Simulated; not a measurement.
**wB97M-V/def2-TZVPPD run of GaF (SMILES [F][Ga])**

What is the electronic atomisation energy of GaF at wB97M-V/def2-TZVPPD? 

The calculation is run with an electronic-structure code.

30 further runs of the same task are left out: 30 set aside as unsound or not needed.

### Step 1. The system as given

GaF: 2 atoms, total charge 0, spin state singlet. SMILES: `[F][Ga]`. The coordinates come from a PBE0-D4/def2-TZVP relaxation.

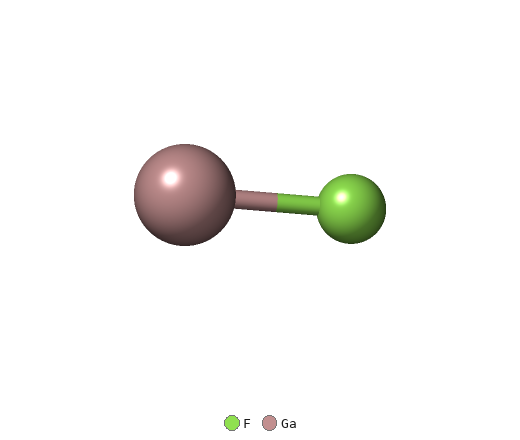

Viewed from a chosen angle; fluorine green, gallium pink.

### Step 2. A single-point energy at wB97M-V/def2-TZVPPD

File job.yaml:

```yaml
crystal:
  periodic: [false, false, false]
  atoms:
    - {symbol: F, position_ang: [0.000000, -0.000000, 0.006300]}
    - {symbol: Ga, position_ang: [-0.000000, 0.000000, 1.792850]}
basis:
  gaussian: {orbitals: def2-TZVPPD.json}
hamiltonian: {xc: {name: wB97M-V}}
accuracy: high
output: {orbitals: {seedname: orbitals}}
```

The basis set def2-TZVPPD is read from a file made from the Basis Set Exchange's data (not shown).

Command:

```bash
dft run job.yaml --threads 1 --pin off --max-ram 3480MiB --events-out events.jsonl --progress --plain --runs-dir runs
```

What it wrote:

```text
Warning: RAYON_NUM_THREADS=1 ignored (pool sized by the plan → 1); use --threads N
Functional definition: wB97M-V
  name "wB97M-V"
  parameter omega = 0.3/bohr
  parameter cx = 0.15
  parameter cx01 = 1.007
  parameter cx10 = 0.259
  parameter css00 = 0.443
  parameter css04 = -1.437
  parameter css10 = -4.535
  parameter css20 = -3.390
  parameter css43 = 4.278
  parameter cos00 = 1.000
  parameter cos10 = 1.358
  parameter cos20 = 2.924
  parameter cos21 = -8.812
  parameter cos60 = -1.390
  parameter cos61 = 9.142
  parameter b = 6.0
  parameter c = 0.01
  gx(w, u) = 1 - cx + cx01*u + cx10*w
  gss(w, u) = css00 + css04*u^4 + css10*w + css20*w^2 + css43*w^4*u^3
  gos(w, u) = cos00 + cos10*w + (cos20 + cos21*u)*w^2 + (cos60 + cos61*u)*w^6
  exchange = spin_sum(e_x_unif_sr(omega)*gx(b97_w, b97_u_x)) + cx*exact_x_sr(omega) + exact_x_lr(omega)
  correlation = spin_sum(e_c_pw_mod_same_spin*gss(b97_w, b97_u_same))
      + integral(e_c_pw_mod_opposite_spin*gos(b97_w_opposite, b97_u_opposite)) + vv10(b, c)
1230 factors; integrals over basis functions are off by at most 4.6e-9 eV
284 factors; integrals over basis functions are off by at most 1.9e-9 eV
mean field evaluation 1: about -55091.2070 eV, gradient 4.3e1 eV
mean field evaluation 2: about -55087.3102 eV, gradient 7.1e1 eV
mean field evaluation 4: about -55094.2244 eV, gradient 1.2e0 eV
mean field evaluation 8: about -55094.2493 eV, gradient 8.0e-2 eV
mean field evaluation 16: about -55094.2493 eV, gradient 8.0e-6 eV
mean field -55094.24934393 eV, -2024.6763191658 hartree, gradient 2.6e-8 eV, S^2 0.000000; 0 other end points of the search recorded, 0 dependent functions left out
reference -55094.24934794 eV, -2024.6763193133 hartree; 20, 20 occupied and 74, 74 virtual orbitals, 1230 factors
Total energy: -55094.24934794 eV, -2024.6763193133 hartree
```

Wall time 22 s (1 thread of Arm Neoverse V2, shared host); peak memory 0.36 GiB.

### Step 3. The F atom, same level

File run.yaml:

```yaml
basis:
  gaussian: {orbitals: def2-TZVPPD.json}
crystal:
  periodic: [false, false, false]
  atoms:
    - symbol: F
      position_ang: [0.000000, 0.000000, 0.000000]
magnetization: {spin_polarized: true, initial_magnetization: 1}
hamiltonian: {xc: {name: wB97M-V}}
accuracy: high
```

The basis set def2-TZVPPD is read from a file made from the Basis Set Exchange's data (not shown).

Run the same way, it converges to -99.74648 Eh (log not shown).

### Step 4. The Ga atom at the same level

File input.yaml:

```yaml
crystal:
  periodic: [false, false, false]
  atoms:
    - {symbol: Ga, position_ang: [0.000000, 0.000000, 0.000000]}
basis:
  gaussian: {orbitals: def2-TZVPPD.json}
magnetization: {spin_polarized: true, initial_magnetization: 1}
hamiltonian: {xc: {name: wB97M-V}}
accuracy: high
```

The basis set def2-TZVPPD is read from a file made from the Basis Set Exchange's data (not shown).

Run the same way, it converges to -1924.70470 Eh (log not shown).

### Step 5. Outcome

At wB97M-V/def2-TZVPPD:

| quantity | value |
| --- | --- |
| molecule: total energy | -2024.67632 Eh |
| molecule: HOMO energy | -10.06 eV |
| molecule: LUMO energy | 0.30 eV |
| molecule: HOMO–LUMO gap | 10.35 eV |
| F atom: total energy | -99.74648 Eh |
| F atom: ⟨S²⟩ | 0.752 |
| Ga atom: total energy | -1924.70470 Eh |
| Ga atom: ⟨S²⟩ | 0.753 |
| electronic atomisation energy | 6.127 eV |

What this shows: Taking the molecule apart into free atoms costs 6.13 eV (591 kJ/mol), before zero-point energy and without spin-orbit coupling.
